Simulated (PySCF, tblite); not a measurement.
**C₅H₅ClNPS: a rotation path, then NMR shifts on frames**

How do NMR shifts of C₅H₅ClNPS (`CSc1ccnc(Cl)p1`) change as the atoms move?

Computed with tblite 0.8.0 and PySCF 2.14.0, with density-fitted response routines of our own, on a single molecule in the gas phase. Atoms count from 0, in the outputs and in this text.

## 1. The molecule as given

14 atoms, charge 0, multiplicity 1; geometry from: GFN2-xTB.

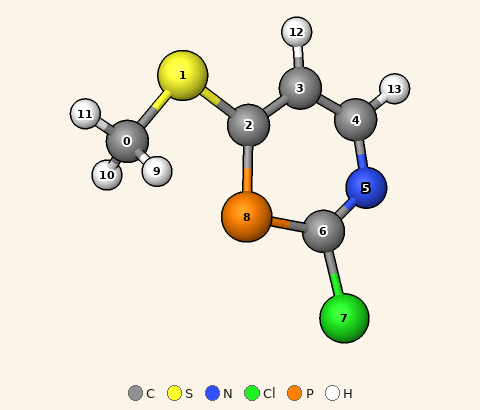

The starting geometry (carbon grey, sulfur yellow, nitrogen blue, chlorine green, phosphorus orange, hydrogen white), atoms numbered.

## 2. The rotation path with GFN2-xTB

Job settings and geometry (Å):

```
{"job": {"kind": "neb", "xc": "GFN2-xTB", "basis": "xTB", "atoms": [8, 2, 1, 0], "turn": 120}, "charge": 0, "multiplicity": 1}
C     -2.615248    -0.999549     0.491363
S     -1.931926     0.057591    -0.811603
C     -0.243243     0.174006    -0.351468
C      0.560797     0.949971    -1.184611
C      1.907875     1.139480    -0.958122
N      2.593433     0.624481     0.052597
C      2.015664    -0.129817     0.938990
Cl     3.044444    -0.727833     2.192843
P      0.348445    -0.656782     1.082507
H     -2.477516    -0.522223     1.458553
H     -2.124484    -1.969636     0.470145
H     -3.673010    -1.107680     0.272395
H      0.100678     1.418286    -2.042838
H      2.493414     1.749232    -1.632919
```

With the program's defaults for keys left out, this is: GFN2-xTB climbing-image nudged elastic band, gas phase.

On the command line:

```sh
> OMP_NUM_THREADS=1 python probes_run.py task.json out
```

The driver reads the jobs from task.json and runs them one after another.

Output:

```text
image   E - E0 / eV
  0       0.0000
  1       0.0384
  2       0.1271
  3       0.2179
  4       0.2679
  5       0.2497
  6       0.2081
  7       0.1539
  8       0.1231
```

The final band, with the dihedral P8–C2–S1–C0:

| image | dihedral (°) | energy (eV) | energy (kcal/mol) |
| --- | --- | --- | --- |
| 0 | 0 | 0.000 | 0.0 |
| 1 | 20 | 0.038 | 0.9 |
| 2 | 43 | 0.127 | 2.9 |
| 3 | 66 | 0.218 | 5.0 |
| 4 | 90 | 0.268 | 6.2 |
| 5 | 114 | 0.250 | 5.8 |
| 6 | 137 | 0.208 | 4.8 |
| 7 | 158 | 0.154 | 3.5 |
| 8 | 177 | 0.123 | 2.8 |

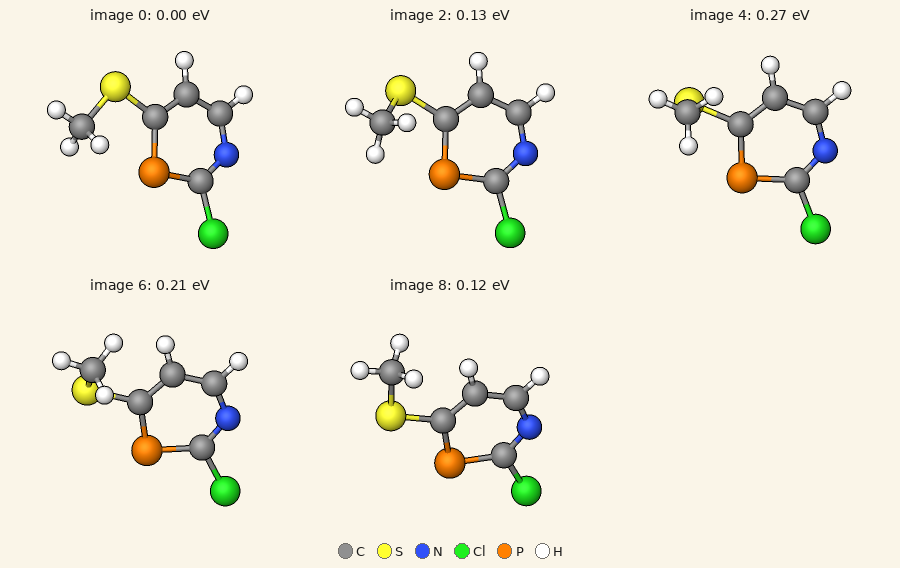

Images along the band.

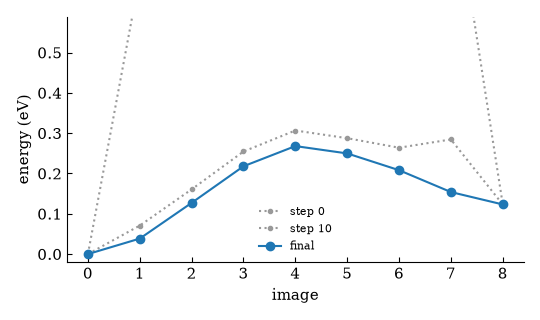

Energy along the band, early and final.

## 3. Shielding tensors: image 0, PBE0/pcSseg-1

Job settings and geometry (Å):

```
{"job": {"kind": "nmr", "xc": "PBE0", "basis": "pcSseg-1", "pop": false}, "charge": 0, "multiplicity": 1}
C     -2.615200    -0.999500     0.491400
S     -1.931900     0.057600    -0.811600
C     -0.243200     0.174000    -0.351500
C      0.560800     0.950000    -1.184600
C      1.907900     1.139500    -0.958100
N      2.593400     0.624500     0.052600
C      2.015700    -0.129800     0.939000
Cl     3.044400    -0.727800     2.192800
P      0.348400    -0.656800     1.082500
H     -2.477500    -0.522200     1.458600
H     -2.124500    -1.969600     0.470100
H     -3.673000    -1.107700     0.272400
H      0.100700     1.418300    -2.042800
H      2.493400     1.749200    -1.632900
```

Method: GIAO PBE0/pcSseg-1 NMR shielding, non-relativistic, gas phase.

Output:

```text
coarse grid: 14464 points
cycle   1  E = -1447.1359451538  dE =  1.544e+00  |g| = 3.799e-01  |ddm| = 4.013e+00
cycle   2  E = -1447.0996937120  dE =  3.625e-02  |g| = 5.643e-01  |ddm| = 8.439e-01
cycle   3  E = -1447.1698718282  dE = -7.018e-02  |g| = 8.792e-02  |ddm| = 5.204e-01
cycle   4  E = -1447.1715426117  dE = -1.671e-03  |g| = 4.320e-02  |ddm| = 1.389e-01
cycle   5  E = -1447.1720308584  dE = -4.882e-04  |g| = 1.085e-02  |ddm| = 5.392e-02
cycle   6  E = -1447.1720583450  dE = -2.749e-05  |g| = 4.089e-03  |ddm| = 1.793e-02
cycle   7  E = -1447.1720628416  dE = -4.497e-06  |g| = 1.297e-03  |ddm| = 6.321e-03
final grid: 129312 points
cycle   8  E = -1447.2266149089  dE = -2.321e-05  |g| = 1.100e-02  |ddm| = 3.141e-02
cycle   9  E = -1447.2265680767  dE =  4.683e-05  |g| = 1.681e-02  |ddm| = 2.953e-02
cycle  10  E = -1447.2266448299  dE = -7.675e-05  |g| = 2.142e-03  |ddm| = 2.085e-02
cycle  11  E = -1447.2266460280  dE = -1.198e-06  |g| = 4.927e-04  |ddm| = 2.918e-03
cycle  12  E = -1447.2266460818  dE = -5.383e-08  |g| = 1.609e-04  |ddm| = 5.931e-04
cycle  13  E = -1447.2266460877  dE = -5.899e-09  |g| = 5.309e-05  |ddm| = 1.991e-04
cycle  14  E = -1447.2266460884  dE = -6.653e-10  |g| = 1.780e-05  |ddm| = 6.574e-05
converged SCF energy = -1447.2266460884

GIAO shielding tensors (ppm)
atom      isotropic    diamagn.    paramagn.     s11        s22        s33       span
  0 C      165.648     252.227     -86.579    157.074    163.147    176.723     19.649
  1 S      406.070    1056.704    -650.633    188.008    398.899    631.304    443.296
  2 C      -17.312     267.801    -285.112   -166.030    -40.368    154.462    320.492
  3 C       63.001     254.616    -191.615    -40.614     60.370    169.246    209.860
  4 C       36.938     250.273    -213.335    -50.075     22.091    138.798    188.873
  5 N      -79.876     328.967    -408.843   -364.857   -141.266    266.495    631.353
  6 C      -10.235     261.673    -271.908   -157.160     39.351     87.103    244.263
  7 Cl     556.636    1145.108    -588.472    301.669    428.585    939.653    637.983
  8 P      153.466     968.349    -814.883    -36.066     -7.287    503.751    539.817
  9 H       29.075      30.225      -1.150     24.475     27.020     35.729     11.254
 10 H       29.070      30.192      -1.122     24.485     26.938     35.787     11.302
 11 H       29.149      27.700       1.449     24.041     26.518     36.888     12.847
 12 H       24.452      31.861      -7.408     20.594     23.075     29.688      9.094
 13 H       23.229      28.178      -4.949     18.568     24.194     26.924      8.356
```

Wall time 97 s (1 thread, shared host).

The references, computed at this level on geometries of the same kind, shield at (ppm): ¹H TMS 31.72, ¹³C TMS 186.9, ¹⁵N NH3 267.7, ³¹P H3PO4 318.4, ³³S CS2 504, ³⁵Cl HCl 950. Their shielding less the atom's gives the shift. The references are single molecules in the gas phase, so shifts against H2O, NH3, PH3, H3PO4 or CFCl3 are not on the usual liquid scales and can be off by tens of ppm. Each atom is listed at this fixed geometry, with no averaging over motion; a spectrum would average atoms that exchange fast.

| atoms | environment | σ (ppm) | δ (ppm) |
| --- | --- | --- | --- |
| C2 | aromatic carbon bearing sulfur | -17.3 | 204.2 |
| C6 | aromatic carbon bearing chlorine | -10.2 | 197.2 |
| C4 | aromatic CH next to a ring nitrogen | 36.9 | 150.0 |
| C3 | aromatic CH | 63.0 | 123.9 |
| C0 | methyl carbon bonded to S | 165.6 | 21.3 |
| H13 | hydrogen on an aromatic CH next to a ring nitrogen | 23.23 | 8.49 |
| H12 | hydrogen on an aromatic CH | 24.45 | 7.26 |
| H10 | hydrogen on a methyl carbon bonded to S | 29.07 | 2.65 |
| H9 | hydrogen on a methyl carbon bonded to S | 29.08 | 2.64 |
| H11 | hydrogen on a methyl carbon bonded to S | 29.15 | 2.57 |
| S1 | sulfide sulfur | 406 | 98 |
| N5 | pyridine-type ring nitrogen | -79.9 | 347.6 |
| Cl7 | chlorine bonded to C | 557 | 393 |
| P8 | phosphorus bonded to 2 C, in a 6-membered ring | 153.5 | 164.9 |

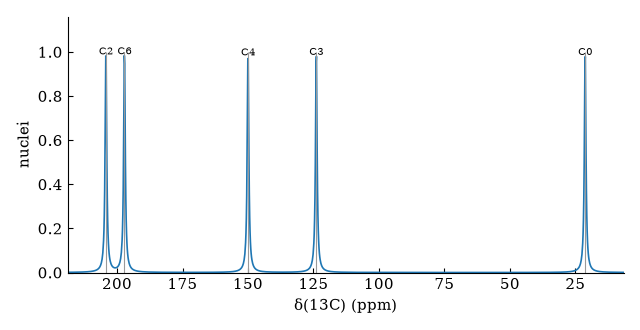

¹³C lines at the computed shifts, without couplings. Lines are broadened to a width of 0.73 ppm (Lorentzian).

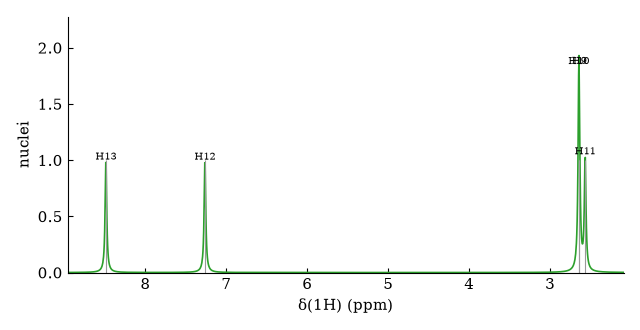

¹H lines at the computed shifts, without couplings. Lines are broadened to a width of 0.02 ppm (Lorentzian).

Ring of atoms C2, C3, C4, N5, C6, P8: NICS(0) -6.1, NICS(1) -9.2, NICS(1)zz -20.7 ppm (means of both faces).

## 4. Shielding tensors: image 2, PBE0/pcSseg-1

Job settings and geometry (Å):

```
{"job": {"kind": "nmr", "xc": "PBE0", "basis": "pcSseg-1", "pop": false}, "charge": 0, "multiplicity": 1}
C     -2.637900    -0.825200     0.495500
S     -1.758900    -0.554200    -1.070000
C     -0.132400    -0.171400    -0.485100
C      0.520600     0.860600    -1.145700
C      1.787400     1.287100    -0.794800
N      2.536300     0.745700     0.151800
C      2.114100    -0.264100     0.855500
Cl     3.231900    -0.872600     2.026100
P      0.571500    -1.101600     0.828600
H     -2.611100     0.099100     1.065800
H     -2.185500    -1.640400     1.051900
H     -3.661300    -1.069000     0.229900
H     -0.008700     1.367900    -1.938600
H      2.233200     2.137600    -1.292900
```

Method: GIAO PBE0/pcSseg-1 NMR shielding, non-relativistic, gas phase.

Output:

```text
coarse grid: 14464 points
cycle   1  E = -1447.1308950552  dE =  1.526e+00  |g| = 3.802e-01  |ddm| = 3.994e+00
cycle   2  E = -1447.0948142038  dE =  3.608e-02  |g| = 5.624e-01  |ddm| = 8.341e-01
cycle   3  E = -1447.1652081927  dE = -7.039e-02  |g| = 8.654e-02  |ddm| = 5.174e-01
cycle   4  E = -1447.1667990680  dE = -1.591e-03  |g| = 4.469e-02  |ddm| = 1.399e-01
cycle   5  E = -1447.1673181626  dE = -5.191e-04  |g| = 1.199e-02  |ddm| = 5.391e-02
cycle   6  E = -1447.1673501498  dE = -3.199e-05  |g| = 4.589e-03  |ddm| = 1.862e-02
cycle   7  E = -1447.1673553465  dE = -5.197e-06  |g| = 1.687e-03  |ddm| = 6.568e-03
final grid: 129312 points
cycle   8  E = -1447.2219332321  dE = -2.602e-05  |g| = 1.020e-02  |ddm| = 3.048e-02
cycle   9  E = -1447.2218947298  dE =  3.850e-05  |g| = 1.543e-02  |ddm| = 2.644e-02
cycle  10  E = -1447.2219581731  dE = -6.344e-05  |g| = 2.085e-03  |ddm| = 1.900e-02
cycle  11  E = -1447.2219593233  dE = -1.150e-06  |g| = 5.646e-04  |ddm| = 3.001e-03
cycle  12  E = -1447.2219594009  dE = -7.763e-08  |g| = 2.013e-04  |ddm| = 7.291e-04
cycle  13  E = -1447.2219594109  dE = -1.003e-08  |g| = 5.285e-05  |ddm| = 2.431e-04
cycle  14  E = -1447.2219594116  dE = -6.216e-10  |g| = 2.399e-05  |ddm| = 7.846e-05
converged SCF energy = -1447.2219594116

GIAO shielding tensors (ppm)
atom      isotropic    diamagn.    paramagn.     s11        s22        s33       span
  0 C      160.921     251.388     -90.467    139.371    159.633    183.758     44.387
  1 S      439.567    1056.646    -617.079    236.824    399.678    682.197    445.373
  2 C      -18.636     267.054    -285.690   -175.138    -33.249    152.479    327.617
  3 C       57.125     254.963    -197.838    -49.090     56.267    164.196    213.286
  4 C       35.989     250.759    -214.770    -50.944     19.981    138.929    189.873
  5 N      -85.870     328.728    -414.598   -380.389   -144.652    267.431    647.820
  6 C      -11.343     261.730    -273.073   -159.731     38.103     87.598    247.328
  7 Cl     555.849    1144.841    -588.993    296.342    432.774    938.430    642.088
  8 P      111.238     967.863    -856.625   -128.139    -27.228    489.080    617.219
  9 H       29.081      30.280      -1.199     24.729     27.292     35.222     10.492
 10 H       28.265      29.969      -1.704     22.195     28.116     34.484     12.289
 11 H       29.444      28.004       1.440     24.661     26.415     37.255     12.594
 12 H       24.214      32.300      -8.086     20.628     22.530     29.485      8.857
 13 H       23.200      28.437      -5.238     18.688     24.010     26.901      8.213
```

It took 89 s on 1 thread, shared host.

This run: δ C2 205.6, C6 198.3, C4 150.9, C3 129.8, H13 8.52, H12 7.50 ppm.

(Part 1 of 2 ends here.)
